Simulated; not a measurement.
## Structural relaxation of random alloy of the diamond Si-Ge line, x = 0.25 (64 atoms)

How does random alloy of the diamond Si-Ge line, x = 0.25 (64 atoms) relax, and what do bonds, charges and levels look like afterwards?

Method: Kohn-Sham DFT, PBE, PAW (set soft_2), plane waves.

### Step 1. The starting structure

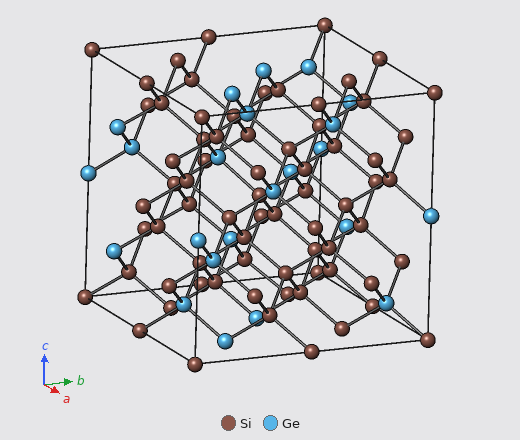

The cell as given, slightly off an axis (silicon brown, germanium blue). Bonds to atoms that aren't drawn are left out. Some periodic images of atoms are drawn too.

The cell holds 64 atoms: 48 Si and 16 Ge. Cell: a = 11.084 Å, b = 11.084 Å, c = 11.084 Å, α = 90.0°, β = 90.0°, γ = 90.0°. It derives from Si (diamond Si-Ge) and Ge, repeated 2×2×2. Diamond Si-Ge: 64 atoms, 16 of 64 Si sites given to Ge at random, cell and internal coordinates interpolated linearly between the end members (Vegard's rule); not relaxed, displaced by a Gaussian of 0.02 Å. Lattice constants are starting values near those of PBE.

What the set-up can't give: The host structure and its lattice constant were typed by rule, without a check against the phase diagram. Only the Γ point is sampled in the main run, in a cell whose shortest periodic width is 11 Å.

### Step 2. Single point at the start

A single point comes first, to see the forces before anything moves.

File input.yaml:

```yaml
crystal:
  lattice:
    - [11.0835, 0.0, 0.0]
    - [0.0, 11.0835, 0.0]
    - [0.0, 0.0, 11.0835]
  atoms:
    - { symbol: Si, position: [0.00293, 0.9989, 0.99905] }
    - { symbol: Si, position: [0.12306, 0.12656, 0.12085] }
    - { symbol: Si, position: [0.00315, 0.24863, 0.25058] }
    - { symbol: Si, position: [0.12455, 0.37764, 0.37128] }
    - { symbol: Ge, position: [0.24942, 0.99931, 0.25205] }
    - { symbol: Si, position: [0.37302, 0.12469, 0.37342] }
    - { symbol: Si, position: [0.25008, 0.25105, 0.99801] }
    - { symbol: Si, position: [0.37707, 0.37663, 0.12591] }
    - { symbol: Ge, position: [0.00163, 0.99877, 0.49978] }
    - { symbol: Ge, position: [0.12331, 0.12452, 0.62596] }
    - { symbol: Si, position: [0.99875, 0.24928, 0.74876] }
    - { symbol: Si, position: [0.12347, 0.37379, 0.87498] }
    - { symbol: Ge, position: [0.24798, 0.00042, 0.753] }
    - { symbol: Si, position: [0.37634, 0.12465, 0.8734] }
    - { symbol: Si, position: [0.24865, 0.25305, 0.50009] }
    - { symbol: Ge, position: [0.37385, 0.37534, 0.62879] }
    - { symbol: Si, position: [0.00022, 0.50111, 0.00054] }
    - { symbol: Si, position: [0.12436, 0.62294, 0.12437] }
    - { symbol: Si, position: [0.99962, 0.75106, 0.25151] }
    - { symbol: Si, position: [0.12668, 0.87552, 0.3766] }
    - { symbol: Ge, position: [0.24864, 0.50226, 0.25093] }
    - { symbol: Si, position: [0.37446, 0.62588, 0.37486] }
    - { symbol: Si, position: [0.25204, 0.75274, 0.00394] }
    - { symbol: Si, position: [0.37248, 0.87239, 0.12409] }
    - { symbol: Si, position: [0.00029, 0.50158, 0.50057] }
    - { symbol: Si, position: [0.12135, 0.62445, 0.62649] }
    - { symbol: Si, position: [0.00042, 0.75138, 0.7496] }
    - { symbol: Ge, position: [0.12464, 0.87534, 0.87574] }
    - { symbol: Si, position: [0.25036, 0.50021, 0.74879] }
    - { symbol: Si, position: [0.37568, 0.62522, 0.87704] }
    - { symbol: Ge, position: [0.25216, 0.75033, 0.49932] }
    - { symbol: Si, position: [0.37385, 0.87576, 0.62514] }
    - { symbol: Si, position: [0.49938, 8.0e-05, 0.99888] }
    - { symbol: Ge, position: [0.62626, 0.12419, 0.12721] }
    - { symbol: Si, position: [0.50073, 0.25107, 0.24802] }
    - { symbol: Si, position: [0.62531, 0.37634, 0.37328] }
    - { symbol: Si, position: [0.74952, 6.0e-05, 0.24752] }
    - { symbol: Ge, position: [0.87557, 0.12653, 0.37345] }
    - { symbol: Ge, position: [0.75063, 0.24763, 0.99993] }
    - { symbol: Si, position: [0.87208, 0.37702, 0.12574] }
    - { symbol: Si, position: [0.49996, 0.9986, 0.5023] }
    - { symbol: Si, position: [0.62855, 0.12165, 0.62723] }
    - { symbol: Si, position: [0.50294, 0.25061, 0.74784] }
    - { symbol: Ge, position: [0.62656, 0.37467, 0.87391] }
    - { symbol: Si, position: [0.74778, 0.00099, 0.75143] }
    - { symbol: Si, position: [0.87387, 0.12594, 0.87294] }
    - { symbol: Si, position: [0.75145, 0.25008, 0.49966] }
    - { symbol: Ge, position: [0.87482, 0.37657, 0.62635] }
    - { symbol: Ge, position: [0.50096, 0.50025, 0.00014] }
    - { symbol: Si, position: [0.62612, 0.62542, 0.12623] }
    - { symbol: Si, position: [0.49944, 0.74561, 0.25187] }
    - { symbol: Si, position: [0.62895, 0.8758, 0.37482] }
    - { symbol: Si, position: [0.74975, 0.49979, 0.25003] }
    - { symbol: Si, position: [0.87298, 0.62407, 0.3732] }
    - { symbol: Si, position: [0.75045, 0.74946, 0.00089] }
    - { symbol: Ge, position: [0.87468, 0.87678, 0.12539] }
    - { symbol: Si, position: [0.50395, 0.49658, 0.49883] }
    - { symbol: Si, position: [0.62663, 0.62956, 0.62455] }
    - { symbol: Si, position: [0.50008, 0.74959, 0.7524] }
    - { symbol: Si, position: [0.62448, 0.87623, 0.87442] }
    - { symbol: Si, position: [0.7477, 0.50057, 0.75091] }
    - { symbol: Ge, position: [0.87733, 0.6248, 0.87389] }
    - { symbol: Si, position: [0.75102, 0.75043, 0.50051] }
    - { symbol: Si, position: [0.87487, 0.87709, 0.62567] }
kpoints:
  mp_grid: { grid: [1, 1, 1] }
hamiltonian:
  xc: pbe
scf:
  occupations: { method: fermi_dirac, width: 0.025 }
output:
  forces: true
```

The run is started by

```console
$ dft run input.yaml --threads 4 --pin off --max-ram 8192MiB --backend cpu --events-out ev --progress --plain --runs-dir out
```

Numbers of over 12 decimals in the logs are rounded to 6 here.

The log of the run:

```text
Engine: dft, aarch64-unknown-linux-gnu
Pseudopotentials: kind: paw
Pseudopotential: Si, paw, valence charge 4, recommended cutoff 420 eV (normal), Si.paw
Pseudopotential: Ge, paw, valence charge 14, recommended cutoff 420 eV (normal), Ge.paw
[... 5 lines on functional and potentials left out ...]
Crystal: 64 atoms, lattice volume = 1361.541 Å³
Basis set: ecut = 420 eV, 26745 PW (Γ), exchange–correlation on 150×150×150 points (8 copies of the dense FFT grid, shifted against one another)
Bands: 272, of which v1, the nominal top of the filled ones, is band 208 counted from 1 (207 counted from 0)
Symmetry: 1 space group operations
Space group: P1 (ITA 1), of the structure as read, at distance tolerance 1.1e-4 Å
k-points: 1
[... 5 lines on functional and potentials left out ...]
Initial density: superposition of atomic densities (neutral atoms: chi_scale 0, normalization atom), corrected by the library's trained network
Initial wavefunctions: pseudopotential atomic-orbital guess
Functional: x = pbe(κ = 0.804, μ = 0.219515), c = pbe(β = 0.066725)
SCF iter   1: F=—  HF=-99229.906169 eV  |F-HF|=—  |Δ(HF+E_count)|=         —  Δρ=1.84e-3  dr2=6.95e-2  ethr=1.77e-3  ⟨swp⟩=7.0  Hψ=1204  notcnv=0  defer=19
preconditioner: auto → Resta (q_TF=auto, 2.239 Å⁻¹)  ε∞=5.1  [insulator: Δε(μ)=0.659 eV  Ē_g=7.910 eV  σ=0.025 eV  W_gap=1.00  n_scr=250 (ndim 8)  ℏωp=16.1 eV  f_vac=0.000  D(μ)=0.00/eV (n_scr^D=0)  ε∞_Penn≈5.1]
SCF iter   2: F=—  HF=-99229.890463 eV  |F-HF|=—  |Δ(HF+E_count)|=   1.57e-2  Δρ=1.13e-3  dr2=2.67e-2  ethr=1.67e-5  ⟨swp⟩=2.0  Hψ=527  notcnv=0  defer=48
SCF iter   3: F=—  HF=-99229.890929 eV  |F-HF|=—  |Δ(HF+E_count)|=   4.66e-4  Δρ=6.55e-4  dr2=5.43e-3  ethr=6.43e-6  ⟨swp⟩=2.0  Hψ=441  notcnv=0  defer=17
automatic band count: iteration 3 solves 241 bands in place of 272: the levels show a gap, and the empty bands left out lie too high to hold charge; the band table lists the bands solved (type scf.n_extra_bands for more)
SCF iter   4: F=—  HF=-99229.886340 eV  |F-HF|=—  |Δ(HF+E_count)|=   4.59e-3  Δρ=2.04e-4  dr2=4.99e-4  ethr=1.31e-6  ⟨swp⟩=2.0  Hψ=432  notcnv=0  defer=17
SCF iter   5: F=—  HF=-99229.886571 eV  |F-HF|=—  |Δ(HF+E_count)|=   2.30e-4  Δρ=5.72e-5  dr2=4.95e-5  ethr=1.20e-7  ⟨swp⟩=2.0  Hψ=432  notcnv=0  defer=17
SCF iter   6: F=—  HF=-99229.885989 eV  |F-HF|=—  |Δ(HF+E_count)|=   5.82e-4  Δρ=1.26e-5  dr2=1.91e-6  ethr=1.19e-8  ⟨swp⟩=2.0  Hψ=432  notcnv=0  defer=17
SCF iter   7: F=—  HF=-99229.885992 eV  |F-HF|=—  |Δ(HF+E_count)|=   3.41e-6  Δρ=3.44e-6  dr2=1.94e-7  ethr=4.59e-10  ⟨swp⟩=2.0  Hψ=432  notcnv=0  defer=17
SCF iter   8: F=-99229.885992 eV  HF=-99229.885992 eV  |F-HF|=1.47e-8  |Δ(HF+E_count)|=   5.18e-8  Δρ=1.39e-6  dr2=2.02e-8  ethr=2.40e-11  ⟨swp⟩=4.0  Hψ=788  notcnv=0
SCF 1 converged in 8 iterations: F = -99229.885992 eV  dr2 = 2.02e-8
  greatest PAW one-centre occupation: 0.998 electrons in one spin orbital (limit 2), on the Ge atom at site 12 (counted from 0), in its partial waves of l = 2
SCF converged after 8 iterations
Free energy (F): -99229.885992 eV
Harris-Foulkes:  -99229.885992 eV  (|F-HF|=1.47e-8)
Internal energy: -99229.885987 eV  (E = F + TS)
E sigma→0 (E₀):  -99229.885990 eV
Entropy (-TS):   -0.000005 eV (-0.000 meV/atom)
Fermi energy:    6.968938 eV
--- Per-component energies (eV) ---
  E_band       = -2436.256905
  E_kinetic    = 3715.518310
  E_local      = -51613.931661  (includes V_loc(G=0)·N_el)
  E_nonlocal   = 7943.120876
  E_hartree    = 22969.389334
  E_xc         = -3847.411302
  E_vxc        = -3264.605388  (∫ρ·V_xc dr)
  E_paw        = -56946.432879  (= ΣΔE_a)
  E_vpaw       = -5155.155922  (= ΣTr[D̂ρ^β])
  E_aug_tail   = 0.004453  (compensation charges beyond the density's cutoff)
  E_ewald      = -21450.143119
  E_smearing   = -0.000005  (= −TS)
  E_closure    = -0.000000  (closes the sum)
  Σ components = -99229.885992   (vs F -99229.885992, Δ=0.00e0)
--- Forces (eV/Å), atoms counted from 1 ---
  atom   1  Si    -0.67289696     0.73950680    -0.06340884
  atom   2  Si     0.28189604     0.02501846     0.17987450
  atom   3  Si    -0.23777339     0.62463813    -0.62754980
  atom   4  Si    -0.21510285    -0.42511660     0.81372832
  atom   5  Ge    -0.19735291     0.14436475    -0.62695074
  atom   6  Si     0.61194993     0.51406576     0.62618210
  atom   7  Si     0.24377193    -0.00906902     0.15052239
  atom   8  Si    -0.39828134    -0.50855306    -0.11633000
  atom   9  Ge    -0.31334137    -0.30330279    -0.07621420
  atom  10  Ge     0.26144368     0.67501789    -0.16083258
  atom  11  Si    -0.01575804     0.14646998     0.58713904
  atom  12  Si     0.09722754     0.17600521    -0.12221266
  atom  13  Ge     0.77138981     0.05631355    -0.39607326
  atom  14  Si     0.26011468     0.47732546     0.29634211
[...]
atom  63  Si     0.19294315     0.14404476    -0.11880743
  atom  64  Si    -0.24408043    -0.36864975     0.23706258
  max |Σ_I F_I| component: 2.17e-6 eV/Å
```

The job ended after 11 s (4 threads of Arm Neoverse V1, shared host; peak memory 1.3 GiB).

In the SCF lines HF is the Harris–Foulkes energy and dr2 the Hartree energy of the density residual, in eV; the loop may stop once dr2 is under the threshold and the program's other checks hold. Hψ counts applications of the Hamiltonian.

Read from the output:

- free energy: -99229.8860 eV
- free energy per atom: -1550.4670 eV/atom
- SCF cycles: 8
- r.m.s. force component: 0.3636 eV/Å
- longest force: 1.023 eV/Å
- Fermi energy: 6.969 eV

The r.m.s. force component of 0.36 eV/Å sets the starting point.

Length of the force by element:

| element | coordination | atoms | mean length of the force (eV/Å) | spread | least | most |
| --- | --- | --- | --- | --- | --- | --- |
| Ge | all | 16 | 0.507 | 0.201 | 0.170 | 0.869 |
| Si | all | 48 | 0.614 | 0.231 | 0.170 | 1.02 |

### Step 3. Cell and atoms relaxed

The cell is relaxed with the atoms, since the starting lattice needn't suit this functional.

Edit input.yaml of step 2 so:

```diff
@@ -15 +15,5 @@
   forces: true
+relax:
+  f_tol: 0.04
+  max_steps: 150
+  cell: {}
```

The log of the run:

```text
[...]
Crystal: 64 atoms, lattice volume = 1361.541 Å³
Basis set: ecut = 420 eV, 26745 PW (Γ), exchange–correlation on 150×150×150 points (8 copies of the dense FFT grid, shifted against one another)
Bands: 272, of which v1, the nominal top of the filled ones, is band 208 counted from 1 (207 counted from 0)
Symmetry: 1 space group operations
[...]
k-points: 1
[...]
SCF iter   1: F=—  HF=-99229.906169 eV  |F-HF|=—  |Δ(HF+E_count)|=         —  Δρ=1.84e-3  dr2=6.95e-2  ethr=1.77e-3  ⟨swp⟩=7.0  Hψ=1204  notcnv=0  defer=19
[...]
SCF iter   8: F=-99229.885992 eV  HF=-99229.885992 eV  |F-HF|=8.29e-9  |Δ(HF+E_count)|=   3.73e-9  Δρ=1.40e-6  dr2=1.93e-8  ethr=2.40e-11  ⟨swp⟩=4.0  Hψ=886  notcnv=0
SCF 1 converged in 8 iterations: F = -99229.885992 eV  dr2 = 1.93e-8
[...]
relax step   1: F+E_penalty+E_count = -99229.88599227 eV  Δ(F+E_penalty+E_count) = +0.000e0 eV  max|allowed force component| = 9.026e-1 eV/Å  Δτ_max = 0.0000 Å  P = +0.307 GPa  Ω = 1361.541 Å³  (8 SCF iters, dr2 threshold 1.00e-7 eV, accepted)
[...]
relax step   2: F+E_penalty+E_count = -99230.69989860 eV  Δ(F+E_penalty+E_count) = -8.139e-1 eV  max|allowed force component| = 2.108e-1 eV/Å  Δτ_max = 0.0814 Å  P = +0.069 GPa  Ω = 1363.450 Å³  energy of the carried Pulay correction = -2.464e-4 eV  (6 SCF iters, dr2 threshold 6.40e-6 eV, accepted)
[...]
relax step   3: F+E_penalty+E_count = -99230.74402155 eV  Δ(F+E_penalty+E_count) = -4.412e-2 eV  max|allowed force component| = 1.066e-2 eV/Å  Δτ_max = 0.0228 Å  P = -0.009 GPa  Ω = 1364.839 Å³  energy of the carried Pulay correction = -4.255e-4 eV  (5 SCF iters, dr2 threshold 2.78e-6 eV, accepted)
[...]
relax step   4: F+E_penalty+E_count = -99230.74401813 eV  Δ(F+E_penalty+E_count) = +3.419e-6 eV  max|allowed force component| = 1.072e-2 eV/Å  Δτ_max = 0.0000 Å  P = -0.008 GPa  Ω = 1364.839 Å³  stress off target by 2.07e-2 GPa  SCF on the basis re-selected at this cell (its energy is not comparable with the rows above)  (6 SCF iters)
basis re-selected at this cell: Δ(F+E_penalty+E_count) = +3.419e-6 eV, ΔP = +0.001 GPa vs the last step (what re-selecting the basis moved, of the pressure what is left beyond the Pulay correction that the steps carried, after the strain that the cell walked since its last selection, [...]
SCF converged after 6 iterations
Free energy (F): -99230.744018 eV
[...]
Internal energy: -99230.744011 eV  (E = F + TS)
E sigma→0 (E₀):  -99230.744015 eV
Entropy (-TS):   -0.000007 eV (-0.000 meV/atom)
Fermi energy:    6.911968 eV
[...]
--- Forces (eV/Å), atoms counted from 1 ---
  atom   1  Si    -0.00582400     0.00927298    -0.00049083
  atom   2  Si     0.00024359    -0.00250578     0.00021415
  atom   3  Si    -0.00105182    -0.00401131    -0.00409473
  atom   4  Si    -0.00296099     0.00325501     0.00111756
  atom   5  Ge    -0.00039524     0.00815830    -0.00706199
  atom   6  Si     0.00209483    -0.00239104    -0.00139822
  atom   7  Si    -0.00459140    -0.00029580    -0.00213179
  atom   8  Si     0.00273157    -0.00825290    -0.00029229
  atom   9  Ge    -0.00198710     0.00291273    -0.00582770
  atom  10  Ge     0.00198379     0.00088216     0.00143232
  atom  11  Si    -0.00066958    -0.00415044     0.00632515
  atom  12  Si     0.00176960     0.00107935     0.00220504
  atom  13  Ge    -0.00209833    -0.00676583    -0.00106814
  atom  14  Si    -0.00554759     0.00057840     0.00419299
[...]
atom  63  Si     0.00593394    -0.00195002     0.00035034
  atom  64  Si    -0.00191909     0.00290687     0.00328327
  max |Σ_I F_I| component: 2.26e-6 eV/Å
--- Stress (GPa, compression-positive) ---
       -0.019509      -0.004210       0.003445
       -0.004210      -0.001231      -0.006627
        0.003445      -0.006627      -0.004312
  P = ⅓ Tr σ = -0.0084 GPa (-0.084 kbar)
--- Relaxed structure (3 steps of the walk, 3 accepted, 1 SCFs on fresh bases) ---
  F+E_penalty+E_count = -99230.74401813 eV   max|allowed force component| = 1.072e-2 eV/Å   (the final SCF, on the basis selected at the relaxed cell)
  cell:  # Å, volume = 1364.8389 Å³
    - [11.094337, 0.000857851, -0.000434619]
    - [0.000857851, 11.091195, 0.00140295]
    - [-0.000434619, 0.00140295, 11.091792]
  atoms:
    - { symbol: Si, position: [-2.272904909689031e-5, 1.003208, 1.000214] }
    - { symbol: Si, position: [0.123832, 0.128551, 0.122656] }
    - { symbol: Si, position: [0.00154448, 0.253057, 0.248613] }
    - { symbol: Si, position: [0.123863, 0.374574, 0.375687] }
[...]
- { symbol: Si, position: [0.871799, 0.872089, 0.626638] }
```

It took 37 s on 4 threads; peak memory 1.3 GiB.

The steps of the relaxation:

| step | energy less that of the first step (eV) | largest force component (eV/Å) | pressure (GPa) | volume (Å³) |
| --- | --- | --- | --- | --- |
| 1 | 0.0000 | 0.9026 | 0.31 | 1361.54 |
| 2 | -0.8139 | 0.2108 | 0.07 | 1363.45 |
| 3 | -0.8580 | 0.0107 | -0.01 | 1364.84 |
| 4* | -0.8580 | 0.0107 | -0.01 | 1364.84 |

Relaxation steps marked * repeat the geometry before them on a plane-wave basis chosen anew for their cell, so energy and pressure can jump there.

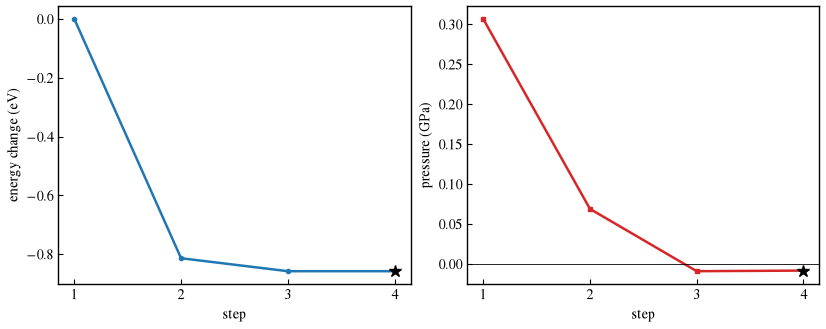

Energy and pressure along the relaxation. Stars mark steps on a basis chosen anew.

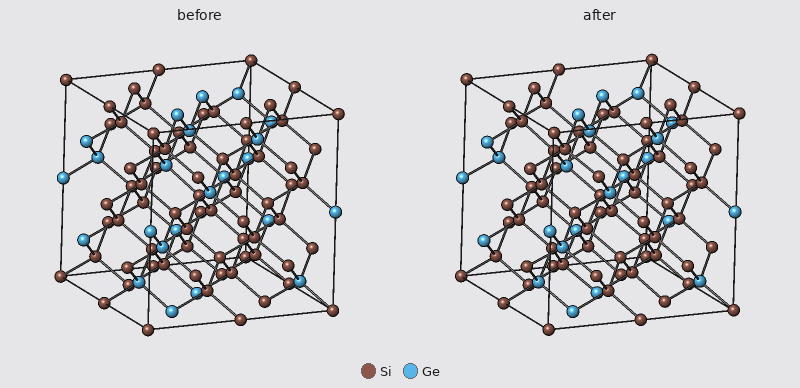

Before and after, at one scale. Bonds to atoms that aren't drawn are left out.

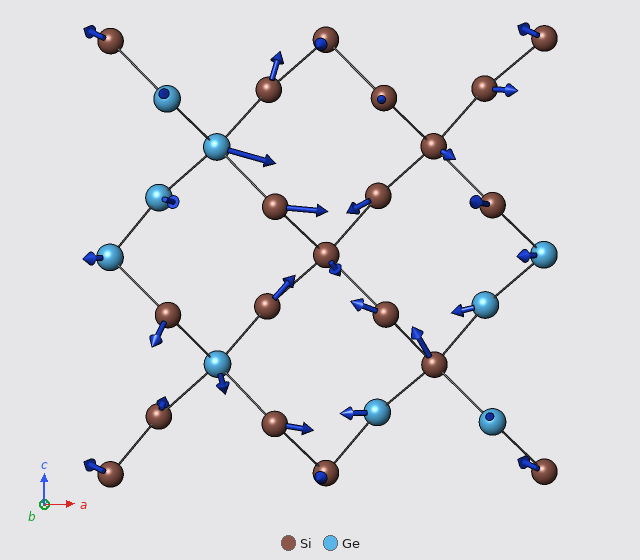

Displacements in the relaxation, exaggerated, measured against the changing cell; the longest in the cell stands for 0.09 Å. Drawn is a slice 5 Å thick, seen along the normal of the ac plane.

| cell as run | before | after | change |
| --- | --- | --- | --- |
| a (Å) | 11.084 | 11.094 | +0.1 % |
| b (Å) | 11.084 | 11.091 | +0.1 % |
| c (Å) | 11.084 | 11.092 | +0.1 % |
| α (°) | 90.00 | 89.99 | -0.0 % |
| volume (Å³/atom) | 21.27 | 21.33 | +0.2 % |

The atoms that moved most (Å, as changes of fractional coordinates times the final cell):

| atom | dx | dy | dz | length |
| --- | --- | --- | --- | --- |
| Ge13 | 0.085 | 0.003 | -0.025 | 0.089 |
| Si32 | 0.074 | -0.004 | -0.007 | 0.074 |
| Si40 | 0.069 | 0.019 | 0.020 | 0.074 |
| Si37 | -0.033 | -0.028 | 0.056 | 0.070 |
| Si57 | -0.010 | 0.067 | -0.005 | 0.068 |
| Si47 | -0.067 | 0.007 | 0.004 | 0.068 |
| Si51 | 0.028 | 0.059 | -0.015 | 0.067 |
| Si64 | -0.034 | -0.055 | 0.011 | 0.066 |

The relaxation changed the energy by -13.4 meV/atom, and atoms moved by 0.049 Å r.m.s., 0.089 Å at most.

[end of part 1 of 3]

[Logs are printed without paths, hosts, clocks, repeated set-up lines and the standing remarks that a program may print on its own settings, such as how far it seeks lower states.]

[Hosts, paths, dates, database ids (printed as entryN), source tags and the programs' standing remarks are cut or masked in the printed files.]
